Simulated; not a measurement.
# 1T-SnSSe 5 layers from above and from the side

1T-SnSSe 5 layers; a = 3.753 Å in the plane. This is the relaxed structure, by PBE with D3(BJ) dispersion.

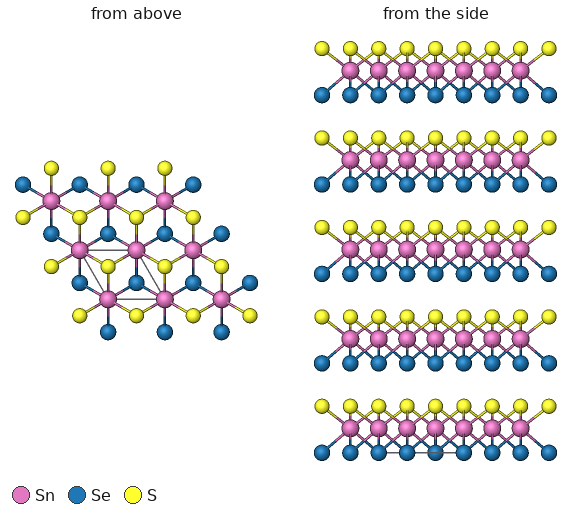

Five layers lie on one another. The gap between them, from the highest nuclei of one to the lowest of the next, measures 2.84 Å, and no bonds cross it. The closest atoms on its two sides are 3.57 Å apart. Each Sn has three Se and three S neighbours, 2.61–2.70 Å away, at the corners of an octahedron. Seen from above, the upper and lower neighbours of Sn show at different places, turned by about 60°, which tells the octahedron from a prism.

Run time: 4.9 min on 8 threads of AMD EPYC 9B45 (Zen 5), shared host (cell relaxation, PBE-D3(BJ), SnSeS, 15 atoms, k-mesh 12×12×1, cutoff 420 eV).
